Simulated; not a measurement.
# CsGa3: one candidate structure, part 2 of 3

Where does CsGa3 go from the start given, Cu3Pd type (P4/mmm, No. 123)?

DFT PBE, scalar-relativistic, plane waves, PAW.

## (3) Full relaxation

The input, input.yaml:

```yaml
crystal:
  lattice:
    - [4.7419324907, 0.0, 0.0]
    - [0.0, 4.7419324907, 0.0]
    - [0.0, 0.0, 4.6931920431]
  atoms:
    - { symbol: Cs, position: [0.0, 0.0, 0.0] }
    - { symbol: Ga, position: [0.0, 0.5, 0.5] }
    - { symbol: Ga, position: [0.5, 0.0, 0.5] }
    - { symbol: Ga, position: [0.5, 0.5, 0.0] }
basis:
  ecutwfc: 420
kpoints:
  mp_grid: { grid: [10, 10, 10] }
hamiltonian:
  xc: pbe
scf:
  occupations: { method: gaussian, width: 0.1 }
output:
  forces: true
  stress: true
  eigenvalues: true
relax:
  adjacent_minimum: "off"
  f_tol: 0.01
  max_steps: 80
  cell: { stress_tol: 0.05 }
```

The run is started by

```
dft run input.yaml --threads 1 --pin off --max-ram 2560MiB --backend cpu --events-out ev --progress --plain --runs-dir out
```

What it wrote:

```text
Warning: RAYON_NUM_THREADS=1 ignored (pool sized by the plan → 1); use --threads N
Engine: dft, aarch64-unknown-linux-gnu
Pseudopotentials: kind: paw
Pseudopotential: Cs, paw, valence charge 9, recommended cutoff 420 eV (normal), Cs.paw
Pseudopotential: Ga, paw, valence charge 13, recommended cutoff 420 eV (normal), Ga.paw
Functional definition: PBE
  parameter kappa = 0.804
  parameter beta = 0.06672455060314922
  exchange = pbe_x(kappa = kappa, mu = beta*pi^2/3)
  correlation = pbe_c(beta = beta)
Crystal: 4 atoms, lattice volume = 105.531 Å³
Basis set: ecut = 420 eV, 2087 PW (Γ), exchange–correlation on 64×64×64 points (8 copies of the dense FFT grid, shifted against one another)
Bands: 29, of which v1, the nominal top of the filled ones, is band 24 counted from 1 (23 counted from 0)
Symmetry: 16 space group operations
Space group: P4/mmm (ITA 123), of the structure as read, at distance tolerance 4.7e-5 Å
k-points: 126 of 1000
Non-local potential: Cs, projectors of the file, l = 0: 3, l = 1: 2, l = 2: 2, l = 3: 2
Non-local potential: Ga, projectors of the file, l = 0: 2, l = 1: 2, l = 2: 3, l = 3: 1
PAW form: soft (Blöchl's): semilocal exchange-correlation on the pseudo side does not see the compensation charge
PAW one-centre angular grid: Cs, 194 points (default); XC on 64 Gauss nodes
PAW one-centre angular grid: Ga, 590 points (default); XC on 64 Gauss nodes
Initial density: superposition of atomic densities (neutral atoms: chi_scale 0, normalization atom), corrected by the library's trained network
Initial wavefunctions: pseudopotential atomic-orbital guess
Functional: x = pbe(κ = 0.804, μ = 0.2195149727645171), c = pbe(β = 0.06672455060314922)
SCF iter   1: F=—  HF=-17017.889132 eV  |F-HF|=—  |Δ(HF+E_count)|=         —  Δρ=1.60e-3  dr2=2.52e-3  ethr=1.77e-3  ⟨swp⟩=6.3  Hψ=15410  notcnv=0
preconditioner: auto → Kerker (q_TF=auto, 2.393 Å⁻¹)  [metal: Δε(μ)=0.006 eV  Ē_g=14.130 eV  σ=0.100 eV  W_gap=0.04  n_scr=26 (ndim 8)  ℏωp=25.0 eV  f_vac=0.000  D(μ)=3.26/eV (n_scr^D=26)]
SCF iter   2: F=—  HF=-17017.889005 eV  |F-HF|=—  |Δ(HF+E_count)|=   1.26e-4  Δρ=1.10e-3  dr2=1.38e-3  ethr=5.26e-6  ⟨swp⟩=2.0  Hψ=7594  notcnv=0
SCF iter   3: F=—  HF=-17017.889838 eV  |F-HF|=—  |Δ(HF+E_count)|=   8.32e-4  Δρ=6.37e-4  dr2=3.05e-4  ethr=2.88e-6  ⟨swp⟩=2.0  Hψ=6586  notcnv=0
SCF iter   4: F=—  HF=-17017.889650 eV  |F-HF|=—  |Δ(HF+E_count)|=   1.88e-4  Δρ=2.10e-4  dr2=3.86e-5  ethr=6.35e-7  ⟨swp⟩=2.0  Hψ=6167  notcnv=0
SCF iter   5: F=—  HF=-17017.889637 eV  |F-HF|=—  |Δ(HF+E_count)|=   1.33e-5  Δρ=5.61e-5  dr2=4.60e-6  ethr=8.04e-8  ⟨swp⟩=2.0  Hψ=6127  notcnv=0
SCF iter   6: F=—  HF=-17017.889636 eV  |F-HF|=—  |Δ(HF+E_count)|=   5.56e-7  Δρ=1.76e-5  dr2=2.90e-7  ethr=9.59e-9  ⟨swp⟩=2.0  Hψ=6665  notcnv=0
SCF iter   7: F=-17017.889636 eV  HF=-17017.889636 eV  |F-HF|=3.31e-8  |Δ(HF+E_count)|=   2.80e-8  Δρ=5.32e-6  dr2=2.40e-8  ethr=2.08e-10  ⟨swp⟩=5.4  Hψ=15171  notcnv=0
SCF 1 converged in 7 iterations: F = -17017.889636 eV  dr2 = 2.40e-8
relax step   1: F+E_penalty+E_count = -17017.88963634 eV  Δ(F+E_penalty+E_count) = +0.000e0 eV  max|allowed force component| = 2.105e-29 eV/Å  Δτ_max = 0.0000 Å  P = +2.995 GPa  Ω = 105.531 Å³  (7 SCF iters, dr2 threshold 1.00e-7 eV, accepted)
Crystal: 4 atoms, lattice volume = 113.774 Å³
Basis set: ecut = 420 eV, 2197 PW (Γ), exchange–correlation on 64×64×64 points (8 copies of the dense FFT grid, shifted against one another)
Initial density: handed on by an earlier stage of this run
Initial wavefunctions: those handed on with the density
iter 1 solved again at ethr=1.33e-5 eV; its pass at ethr=3.10e-3 eV (dr2=6.38e-3 eV) is discarded
SCF iter   1: F=—  HF=-17017.994743 eV  |F-HF|=—  |Δ(HF+E_count)|=         —  Δρ=1.84e-3  dr2=6.40e-3  ethr=1.33e-5  ⟨swp⟩=2.1  Hψ=22345  notcnv=0
preconditioner: auto → Kerker (q_TF=auto, 2.363 Å⁻¹)  [metal: Δε(μ)=0.011 eV  Ē_g=14.084 eV  σ=0.100 eV  W_gap=0.06  n_scr=26 (ndim 8)  ℏωp=24.1 eV  f_vac=0.000  D(μ)=4.29/eV (n_scr^D=32)]
SCF iter   2: F=—  HF=-17017.993144 eV  |F-HF|=—  |Δ(HF+E_count)|=   1.60e-3  Δρ=1.13e-3  dr2=2.46e-3  ethr=1.33e-5  ⟨swp⟩=2.0  Hψ=6453  notcnv=0
SCF iter   3: F=—  HF=-17017.992471 eV  |F-HF|=—  |Δ(HF+E_count)|=   6.72e-4  Δρ=5.74e-4  dr2=6.39e-4  ethr=5.12e-6  ⟨swp⟩=2.0  Hψ=5575  notcnv=0
SCF iter   4: F=—  HF=-17017.992198 eV  |F-HF|=—  |Δ(HF+E_count)|=   2.73e-4  Δρ=1.62e-4  dr2=4.15e-5  ethr=1.33e-6  ⟨swp⟩=2.0  Hψ=6708  notcnv=0
SCF iter   5: F=—  HF=-17017.992193 eV  |F-HF|=—  |Δ(HF+E_count)|=   5.36e-6  Δρ=5.79e-5  dr2=7.14e-6  ethr=8.65e-8  ⟨swp⟩=2.0  Hψ=6690  notcnv=0
SCF iter   6: F=—  HF=-17017.992191 eV  |F-HF|=—  |Δ(HF+E_count)|=   1.53e-6  Δρ=1.78e-5  dr2=7.30e-7  ethr=1.49e-8  ⟨swp⟩=2.0  Hψ=6687  notcnv=0
SCF iter   7: F=-17017.992191 eV  HF=-17017.992191 eV  |F-HF|=2.00e-7  |Δ(HF+E_count)|=   4.75e-8  Δρ=9.98e-6  dr2=1.02e-7  ethr=8.33e-10  ⟨swp⟩=6.5  Hψ=16613  notcnv=0
SCF 2 converged in 7 iterations: F = -17017.992191 eV  dr2 = 1.02e-7
relax step   2: F+E_penalty+E_count = -17017.99219122 eV  Δ(F+E_penalty+E_count) = -1.026e-1 eV  max|allowed force component| = 5.976e-29 eV/Å  Δτ_max = 0.0000 Å  P = +1.181 GPa  Ω = 113.774 Å³  energy of the carried Pulay correction = -1.084e-3 eV  (7 SCF iters, dr2 threshold 4.00e-7 eV, accepted)
Crystal: 4 atoms, lattice volume = 119.860 Å³
Basis set: ecut = 420 eV, 2357 PW (Γ), exchange–correlation on 64×64×64 points (8 copies of the dense FFT grid, shifted against one another)
iter 1 solved again at ethr=6.06e-6 eV; its pass at ethr=3.10e-3 eV (dr2=2.91e-3 eV) is discarded
SCF iter   1: F=—  HF=-17018.019475 eV  |F-HF|=—  |Δ(HF+E_count)|=         —  Δρ=1.19e-3  dr2=2.89e-3  ethr=6.06e-6  ⟨swp⟩=2.0  Hψ=22660  notcnv=0
preconditioner: auto → Kerker (q_TF=auto, 2.342 Å⁻¹)  [metal: Δε(μ)=0.003 eV  Ē_g=13.983 eV  σ=0.100 eV  W_gap=0.02  n_scr=26 (ndim 8)  ℏωp=23.5 eV  f_vac=0.000  D(μ)=4.85/eV (n_scr^D=32)]
SCF iter   2: F=—  HF=-17018.018768 eV  |F-HF|=—  |Δ(HF+E_count)|=   7.07e-4  Δρ=7.36e-4  dr2=1.13e-3  ethr=6.01e-6  ⟨swp⟩=2.0  Hψ=6469  notcnv=0
SCF iter   3: F=—  HF=-17018.018464 eV  |F-HF|=—  |Δ(HF+E_count)|=   3.04e-4  Δρ=3.76e-4  dr2=2.87e-4  ethr=2.35e-6  ⟨swp⟩=2.0  Hψ=5671  notcnv=0
SCF iter   4: F=—  HF=-17018.018331 eV  |F-HF|=—  |Δ(HF+E_count)|=   1.33e-4  Δρ=1.04e-4  dr2=1.99e-5  ethr=5.97e-7  ⟨swp⟩=2.0  Hψ=6719  notcnv=0
SCF iter   5: F=—  HF=-17018.018335 eV  |F-HF|=—  |Δ(HF+E_count)|=   3.87e-6  Δρ=3.81e-5  dr2=3.55e-6  ethr=4.14e-8  ⟨swp⟩=2.0  Hψ=6691  notcnv=0
SCF iter   6: F=-17018.018334 eV  HF=-17018.018334 eV  |F-HF|=1.16e-7  |Δ(HF+E_count)|=   7.99e-7  Δρ=1.12e-5  dr2=3.20e-7  ethr=8.33e-10  ⟨swp⟩=5.0  Hψ=20076  notcnv=0
SCF 3 converged in 6 iterations: F = -17018.018334 eV  dr2 = 3.20e-7
relax step   3: F+E_penalty+E_count = -17018.01833413 eV  Δ(F+E_penalty+E_count) = -2.614e-2 eV  max|allowed force component| = 1.104e-29 eV/Å  Δτ_max = 0.0000 Å  P = +0.273 GPa  Ω = 119.860 Å³  energy of the carried Pulay correction = -1.834e-3 eV  (6 SCF iters, dr2 threshold 4.00e-7 eV, accepted)
[... from here on, the SCF cycles and remarks between the steps are left out ...]
relax step   4: F+E_penalty+E_count = -17018.01995221 eV  Δ(F+E_penalty+E_count) = -1.618e-3 eV  max|allowed force component| = 1.735e-29 eV/Å  Δτ_max = 0.0000 Å  P = -0.037 GPa  Ω = 122.262 Å³  energy of the carried Pulay correction = -2.119e-3 eV  (6 SCF iters, dr2 threshold 2.07e-7 eV, accepted)
relax step   5: F+E_penalty+E_count = -17018.02004645 eV  Δ(F+E_penalty+E_count) = -9.424e-5 eV  max|allowed force component| = 4.733e-30 eV/Å  Δτ_max = 0.0000 Å  P = -0.013 GPa  Ω = 122.069 Å³  energy of the carried Pulay correction = -2.097e-3 eV  (5 SCF iters, dr2 threshold 1.63e-8 eV, accepted)
relax step   6: F+E_penalty+E_count = -17018.02049446 eV  Δ(F+E_penalty+E_count) = -4.480e-4 eV  max|allowed force component| = 4.536e-30 eV/Å  Δτ_max = 0.0000 Å  P = +0.059 GPa  Ω = 121.475 Å³  energy of the carried Pulay correction = -2.028e-3 eV  (8 SCF iters, dr2 threshold 9.19e-9 eV, accepted)
relax step   7: F+E_penalty+E_count = -17018.02684239 eV  Δ(F+E_penalty+E_count) = -6.348e-3 eV  max|allowed force component| = 6.409e-30 eV/Å  Δτ_max = 0.0000 Å  P = +0.385 GPa  Ω = 118.972 Å³  energy of the carried Pulay correction = -1.736e-3 eV  (9 SCF iters, dr2 threshold 2.25e-8 eV, accepted)
relax step   8: F+E_penalty+E_count = -17018.06844875 eV  Δ(F+E_penalty+E_count) = -4.161e-2 eV  max|allowed force component| = 3.096e-29 eV/Å  Δτ_max = 0.0000 Å  P = +0.356 GPa  Ω = 118.228 Å³  energy of the carried Pulay correction = -1.653e-3 eV  (7 SCF iters, dr2 threshold 4.00e-7 eV, accepted)
relax step   9: F+E_penalty+E_count = -17018.10508638 eV  Δ(F+E_penalty+E_count) = -3.664e-2 eV  max|allowed force component| = 5.325e-30 eV/Å  Δτ_max = 0.0000 Å  P = +0.245 GPa  Ω = 117.226 Å³  energy of the carried Pulay correction = -1.539e-3 eV  (6 SCF iters, dr2 threshold 4.00e-7 eV, accepted)
relax step  10: F+E_penalty+E_count = -17018.12186334 eV  Δ(F+E_penalty+E_count) = -1.678e-2 eV  max|allowed force component| = 6.409e-30 eV/Å  Δτ_max = 0.0000 Å  P = -0.050 GPa  Ω = 116.217 Å³  energy of the carried Pulay correction = -1.422e-3 eV  (7 SCF iters, dr2 threshold 4.00e-7 eV, accepted)
relax step  11: F+E_penalty+E_count = -17018.10035042 eV  Δ(F+E_penalty+E_count) = +2.151e-2 eV  max|allowed force component| = 1.272e-29 eV/Å  Δτ_max = 0.0000 Å  P = +1.273 GPa  Ω = 109.074 Å³  energy of the carried Pulay correction = -5.118e-4 eV  (9 SCF iters, dr2 threshold 3.53e-8 eV, rejected (line search))
relax step  12: F+E_penalty+E_count = -17018.12247295 eV  Δ(F+E_penalty+E_count) = -6.096e-4 eV  max|allowed force component| = 1.371e-29 eV/Å  Δτ_max = 0.0000 Å  P = -0.059 GPa  Ω = 115.760 Å³  energy of the carried Pulay correction = -1.367e-3 eV  (11 SCF iters, accepted)
relax step  13: F+E_penalty+E_count = -17018.12264814 eV  Δ(F+E_penalty+E_count) = -1.752e-4 eV  max|allowed force component| = 4.832e-30 eV/Å  Δτ_max = 0.0000 Å  P = +0.017 GPa  Ω = 115.121 Å³  energy of the carried Pulay correction = -1.287e-3 eV  (7 SCF iters, dr2 threshold 1.24e-8 eV, accepted)
relax step  14: F+E_penalty+E_count = -17018.12264295 eV  Δ(F+E_penalty+E_count) = +5.185e-6 eV  max|allowed force component| = 5.029e-30 eV/Å  Δτ_max = 0.0000 Å  P = +0.000 GPa  Ω = 115.295 Å³  energy of the carried Pulay correction = -1.309e-3 eV  (8 SCF iters, accepted)
relax step  15: F+E_penalty+E_count = -17018.14846443 eV  Δ(F+E_penalty+E_count) = -2.582e-2 eV  max|allowed force component| = 5.029e-30 eV/Å  Δτ_max = 0.0000 Å  P = +0.458 GPa  Ω = 115.295 Å³  stress off target by 6.75e-1 GPa  SCF on the basis re-selected at this cell (its energy is not comparable with the rows above)  (10 SCF iters)
relax step  16: F+E_penalty+E_count = -17018.15975787 eV  Δ(F+E_penalty+E_count) = -1.129e-2 eV  max|allowed force component| = 4.437e-30 eV/Å  Δτ_max = 0.0000 Å  P = +0.148 GPa  Ω = 116.566 Å³  energy of the carried Pulay correction = -1.551e-4 eV  (6 SCF iters, dr2 threshold 4.00e-7 eV, accepted)
relax step  17: F+E_penalty+E_count = -17018.16076747 eV  Δ(F+E_penalty+E_count) = -1.010e-3 eV  max|allowed force component| = 4.832e-30 eV/Å  Δτ_max = 0.0000 Å  P = +0.030 GPa  Ω = 117.202 Å³  energy of the carried Pulay correction = -2.374e-4 eV  (6 SCF iters, dr2 threshold 1.12e-7 eV, accepted)
iter 1 solved again at ethr=5.23e-7 eV; its pass at ethr=3.10e-3 eV (dr2=2.51e-4 eV) is discarded
SCF iter   1: F=—  HF=-17018.158339 eV  |F-HF|=—  |Δ(HF+E_count)|=         —  Δρ=4.52e-4  dr2=5.17e-6  ethr=5.23e-7  ⟨swp⟩=2.9  Hψ=24685  notcnv=0
preconditioner: auto → Kerker (q_TF=auto, 2.351 Å⁻¹)  [metal: Δε(μ)=0.024 eV  Ē_g=13.994 eV  σ=0.100 eV  W_gap=0.13  n_scr=30 (ndim 8)  ℏωp=23.8 eV  f_vac=0.000  D(μ)=2.06/eV (n_scr^D=10)]
SCF iter   2: F=—  HF=-17018.160261 eV  |F-HF|=—  |Δ(HF+E_count)|=   1.92e-3  Δρ=2.29e-4  dr2=1.36e-6  ethr=1.08e-8  ⟨swp⟩=2.0  Hψ=5666  notcnv=0
SCF iter   3: F=—  HF=-17018.160907 eV  |F-HF|=—  |Δ(HF+E_count)|=   6.46e-4  Δρ=1.59e-5  dr2=5.95e-8  ethr=2.84e-9  ⟨swp⟩=2.0  Hψ=6566  notcnv=0
SCF iter   4: F=—  HF=-17018.160909 eV  |F-HF|=—  |Δ(HF+E_count)|=   2.00e-6  Δρ=1.37e-6  dr2=3.07e-9  ethr=1.24e-10  ⟨swp⟩=2.0  Hψ=6547  notcnv=0
SCF iter   5: F=—  HF=-17018.160909 eV  |F-HF|=—  |Δ(HF+E_count)|=   2.06e-9  Δρ=7.27e-7  dr2=1.03e-9  ethr=6.40e-12  ⟨swp⟩=2.6  Hψ=6702  notcnv=0
SCF iter   6: F=—  HF=-17018.160909 eV  |F-HF|=—  |Δ(HF+E_count)|=  4.58e-10  Δρ=1.56e-7  dr2=5.73e-11  ethr=2.15e-12  ⟨swp⟩=3.0  Hψ=6822  notcnv=0
SCF iter   7: F=-17018.160909 eV  HF=-17018.160909 eV  |F-HF|=2.18e-11  |Δ(HF+E_count)|=  2.91e-11  Δρ=9.78e-8  dr2=1.07e-11  ethr=1.00e-12  ⟨swp⟩=4.1  Hψ=13459  notcnv=0
SCF 18 converged in 7 iterations: F = -17018.160909 eV  dr2 = 1.07e-11
relax step  18: F+E_penalty+E_count = -17018.16090924 eV  Δ(F+E_penalty+E_count) = -1.418e-4 eV  max|allowed force component| = 6.409e-30 eV/Å  Δτ_max = 0.0000 Å  P = +0.026 GPa  Ω = 117.202 Å³  stress off target by 3.52e-2 GPa  SCF on the basis re-selected at this cell (its energy is not comparable with the rows above)  (7 SCF iters)
basis re-selected at this cell: Δ(F+E_penalty+E_count) = -1.418e-4 eV, ΔP = -0.004 GPa vs the last step (what re-selecting the basis moved, of the pressure what is left beyond the Pulay correction that the steps carried, after the strain that the cell walked since its last selection, with what the two solves' SCF thresholds leave and, on support functions, any second-order correction that the steps lacked; it is no measure of the basis error at this ecutwfc). This SCF's stress stands 3.52e-2 GPa from its target on what of the cell is left free (relax.cell.stress_tol is 5.00e-2 GPa) and its largest allowed force component is 6.41e-30 eV/Å (relax.f_tol is 1.00e-2 eV/Å): within both
SCF converged after 7 iterations
Free energy (F): -17018.160909 eV
Harris-Foulkes:  -17018.160909 eV  (|F-HF|=2.18e-11)
Internal energy: -17018.150632 eV  (E = F + TS)
E sigma→0 (E₀):  -17018.155770 eV
Entropy (-TS):   -0.010277 eV (-2.569 meV/atom)
Fermi energy:    7.016120 eV
--- Per-component energies (eV) ---
  E_band       = -244.875390
  E_kinetic    = 483.418307
  E_local      = -6453.726010  (includes V_loc(G=0)·N_el)
  E_nonlocal   = 1292.942575
  E_hartree    = 2979.772919
  E_xc         = -380.973584
  E_vxc        = -298.419859  (∫ρ·V_xc dr)
  E_paw        = -11018.031392  (= ΣΔE_a)
  E_vpaw       = -1228.635912  (= ΣTr[D̂ρ^β])
  E_aug_tail   = -0.000293  (compensation charges beyond the density's cutoff)
  E_ewald      = -3921.553153
  E_smearing   = -0.010277  (= −TS)
  E_closure    = -0.000000  (closes the sum)
  Σ components = -17018.160909   (vs F -17018.160909, Δ=0.00e0)
--- Forces (eV/Å), atoms counted from 1 ---
  atom   1  Cs     0.00000000     0.00000000     0.00000000
  atom   2  Ga     0.00000000     0.00000000     0.00000000
  atom   3  Ga     0.00000000    -0.00000000     0.00000000
  atom   4  Ga     0.00000000    -0.00000000     0.00000000
  max |Σ_I F_I| component: 7.49e-30 eV/Å
--- Stress (GPa, compression-positive) ---
        0.021094       0.000000       0.000000
        0.000000       0.021094       0.000000
        0.000000       0.000000       0.035186
  P = ⅓ Tr σ = 0.0258 GPa (0.258 kbar)
--- Band table (eV; the first three rows and the last of 126) ---
  k-point 0: bands = ["-15.3497", "-8.0029", "-7.9941", "-7.9808", "-7.9808", "-7.9700", "-7.9310", "-7.9227", "-7.9109", "-7.9109", "-7.9080", "-7.7384", "-7.7052", "-7.7050", "-7.7043", "-7.7043", "-2.4627", "-2.4627", "-1.5503", "-0.7932", "1.6899", "3.9906", "5.8445", "5.8445", "9.2489", "9.5275", "9.7076", "9.7076", "9.8950"]
  k-point 1: bands = ["-15.3309", "-8.0025", "-7.9923", "-7.9831", "-7.9831", "-7.9695", "-7.9310", "-7.9207", "-7.9111", "-7.9111", "-7.9060", "-7.7359", "-7.7068", "-7.7068", "-7.7054", "-7.7052", "-2.4252", "-2.4252", "-1.8407", "-0.5920", "1.7757", "4.0318", "5.9114", "5.9114", "8.6932", "9.3691", "9.3691", "9.7773", "9.9847"]
  k-point 2: bands = ["-15.2810", "-8.0023", "-7.9890", "-7.9890", "-7.9876", "-7.9681", "-7.9308", "-7.9152", "-7.9114", "-7.9114", "-7.9003", "-7.7293", "-7.7133", "-7.7133", "-7.7059", "-7.7058", "-2.3962", "-2.3238", "-2.3238", "-0.1900", "2.0262", "4.0099", "6.0766", "6.0766", "7.6896", "8.7178", "8.7178", "9.0305", "10.2503"]
  k-point 125: bands = ["-15.1419", "-7.9891", "-7.9891", "-7.9887", "-7.9863", "-7.9509", "-7.9509", "-7.9237", "-7.9221", "-7.8942", "-7.8942", "-7.7205", "-7.7205", "-7.7098", "-7.7051", "-7.6872", "-3.3231", "-2.2287", "-2.2287", "1.9078", "1.9078", "2.4716", "4.7617", "6.2508", "6.2508", "8.3972", "10.4670", "11.1452", "11.4759"]
--- Relaxed structure (16 steps of the walk, 15 accepted, 2 SCFs on fresh bases) ---
  F+E_penalty+E_count = -17018.16090924 eV   max|allowed force component| = 6.409e-30 eV/Å   (the final SCF, on the basis selected at the relaxed cell)
  cell:  # Å, volume = 117.2015 Å³
    - [5.581248031246447, -9.42129897806185e-34, 0.0]
    - [-9.300513093727724e-34, 5.581248031246447, 0.0]
    - [0.0, 0.0, 3.7624495371307676]
  atoms:
    - { symbol: Cs, position: [4.9051930858388035e-37, -1.0954569713652323e-36, 0.0] }
    - { symbol: Ga, position: [1.7043609305141607e-35, 0.5, 0.49999999999999994] }
    - { symbol: Ga, position: [0.5, 3.493749339408135e-38, 0.49999999999999994] }
    - { symbol: Ga, position: [0.5, 0.5, 0.0] }
```

It took 10 min on 1 thread of Arm Neoverse V1, shared host; peak memory 0.62 GiB.

Step by step:

| step | energy from step 1 (eV/cell) | largest force component (eV/Å) | pressure (GPa) | volume (Å³) |
| --- | --- | --- | --- | --- |
| 1 | 0.0000 | 0.0000 | 3.00 | 105.53 |
| 2 | -0.1026 | 0.0000 | 1.18 | 113.77 |
| 3 | -0.1287 | 0.0000 | 0.27 | 119.86 |
| 4 | -0.1303 | 0.0000 | -0.04 | 122.26 |
| 5 | -0.1304 | 0.0000 | -0.01 | 122.07 |
| 6 | -0.1309 | 0.0000 | 0.06 | 121.47 |
| 7 | -0.1372 | 0.0000 | 0.38 | 118.97 |
| 8 | -0.1788 | 0.0000 | 0.36 | 118.23 |
| 9 | -0.2154 | 0.0000 | 0.25 | 117.23 |
| 10 | -0.2322 | 0.0000 | -0.05 | 116.22 |
| 11 | -0.2107 | 0.0000 | 1.27 | 109.07 |
| 12 | -0.2328 | 0.0000 | -0.06 | 115.76 |
| 13 | -0.2330 | 0.0000 | 0.02 | 115.12 |
| 14 | -0.2330 | 0.0000 | 0.00 | 115.29 |
| 15 | -0.2588 | 0.0000 | 0.46 | 115.29 |
| 16 | -0.2701 | 0.0000 | 0.15 | 116.57 |
| 17 | -0.2711 | 0.0000 | 0.03 | 117.20 |
| 18 | -0.2713 | 0.0000 | 0.03 | 117.20 |

Step 1 is the start. Steps 15, 18 each repeat the geometry before them on a plane-wave basis chosen anew, so the energy can jump there without any move. Step 11 was tried and not accepted.

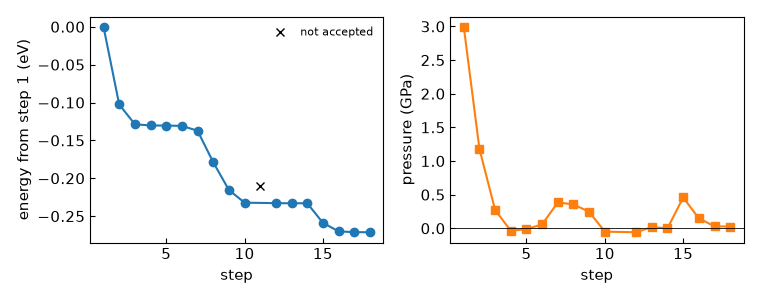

Energy and pressure along the relaxation.

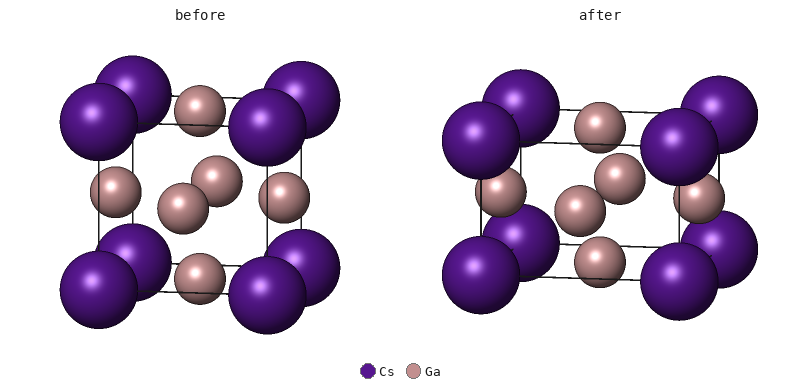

The structure before (left) and after (right) the relaxation, drawn at the same scale.

|  | before | after | change |
| --- | --- | --- | --- |
| a (Å) | 4.742 | 5.581 | +17.7 % |
| b (Å) | 4.742 | 5.581 | +17.7 % |
| c (Å) | 4.693 | 3.762 | -19.8 % |
| volume (Å³/atom) | 26.38 | 29.30 | +11.1 % |
| shortest distance (Å) | 3.336 | 3.365 | +0.9 % |
| space group (0.01 Å) | P4/mmm | P4/mmm | same |

The run keeps the 16 symmetry operations of the start, so it could not have lowered the symmetry.

(Part 2 of 3 ends here.)
